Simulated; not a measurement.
# Heat capacity of KF from its phonons

KF, hexagonal, space group P6₃/mmc (No. 194), a = 4.486 Å and c = 5.275 Å. The phonons behind the curve were computed with r²SCAN by density-functional perturbation theory on 3 × 3 × 2 wavevectors (a plane-wave cutoff of 500 eV and 6 × 6 × 4 k-points), at the computed lattice constants.

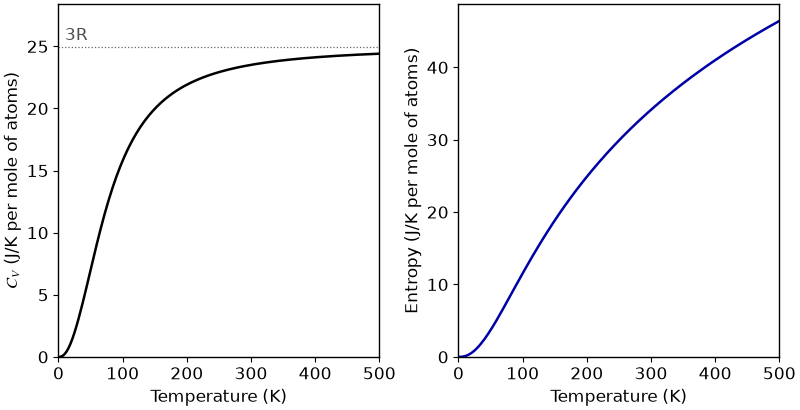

At 300 K the heat capacity is 23.5 J/K per mole of atoms, 94 % of the classical 3R = 24.9. Half of 3R is reached at 77 K and 90 % at 223 K. The highest phonon frequency is 321 cm⁻¹, which corresponds to 462 K: far below that temperature the stiffest modes are hardly excited. The vibrational entropy at 300 K is 34.1 J/K per mole of atoms. The calculation is harmonic and at constant volume, so a measured heat capacity at constant pressure lies somewhat higher at high temperature.

The structure was drawn up for calculations; no measured crystal of this kind stands behind it.

Run time: 14 min on 4 threads of Arm Neoverse V1, shared host (DFPT phonons, r2SCAN, KF, 4 atoms, k-mesh 6×6×4, cutoff 500 eV, q-mesh 3×3×2).
